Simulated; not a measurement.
# Ni/BN/Cu: predicting the conductance of a thicker barrier

**Method.** Plane waves with PAW datasets, PBE. Interfaces are relaxed in a short slab (with D3(BJ) where the barrier is layered), set between ideal electrode layers that go on as semi-infinite leads, and the zero-bias conductance G at 300 K comes from T(E) on a typed mesh. The error is the largest of the program's estimates from energy step, mesh, the leads' potential steps and neutrality; its separate bound for narrow resonances between the energies solved isn't counted and can be far larger. The lower electrode is Ni (fcc 001), the upper Cu (fcc 001) and the barrier BN (zinc blende 001), on a net of side 2.567 Å; d is the distance between the electrodes' last planes. The runs are spin-polarised, with magnetic electrodes parallel.

Runs in hand:

| planes in the barrier | d (Å) | G (S/m²) | error (%) | lead step (meV) |
| --- | --- | --- | --- | --- |
| 6 | 7.34 | 5.99e13 | 29 | 9 |
| 10 | 10.96 | 1.64e12 | 21 | 9 |

Q: A further run has 12 planes, d = 12.78 Å. Fit G ∝ exp(−βd) to the rows shown and predict its conductance.

A: Through two points, β = ln(5.99e13 / 1.64e12) / (10.96 − 7.34) = 3.60 / 3.62 = 0.995 Å⁻¹. From the last point shown, G = 1.64e12 × exp(−0.995 × 1.82) = 2.68e11 S/m².

Check: The run gave 3.74e11 S/m², with an error estimate of 19 % and a lead step of 9 meV. The prediction is 0.716 times that, too low by 28 %. That lies within the runs' own error estimates, carried through the fit.

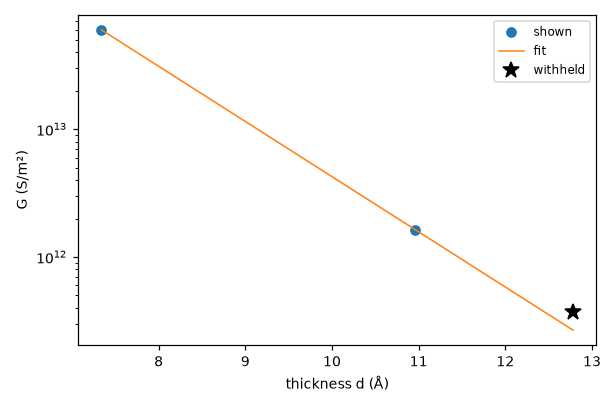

Fit and withheld run.

**Limits.** The interfaces are ideal, one cell wide, strained to a common net and relaxed from one registry with their symmetry kept. PBE's gaps are too small, so true decay constants are likely larger where the Fermi level lies deep in a gap. No spin-orbit coupling, phonons, disorder or image charges enter. The rows shown are chosen by tests on error estimates (under 100 to 120 %), lead steps (under 150 meV, though the program warns over 25), intact interfaces and, for fits, a steady trend in the rows shown; the data set holds 414 series of this kind, and not all pass.

Measured cost of this study's runs, whether or not they are used above (cutoff 420 eV), all on 4 threads of Intel Xeon Platinum 8559C (Emerald Rapids), shared host:

| run | level | formula | atoms | k-mesh | wall time |
| --- | --- | --- | --- | --- | --- |
| cell relaxation | PBE, spin-polarised | Ni | 2 | 14×14×9 | 10 s |
| cell relaxation | PBE | Cu | 2 | 14×14×9 | 2.9 s |
| relaxation of atoms | PBE, spin-polarised | Cu4Ni4B5N5 | 18 | 10×10×1 | 5.1 min |
| SCF and transmission | PBE, spin-polarised | Cu11Ni13B3N3 | 30 | 10×10×1 | 12 min |
| SCF and transmission | PBE, spin-polarised | Cu11Ni13B5N5 | 34 | 10×10×1 | 14 min |
| SCF and transmission | PBE, spin-polarised | Cu11Ni13B6N6 | 36 | 10×10×1 | 14 min |
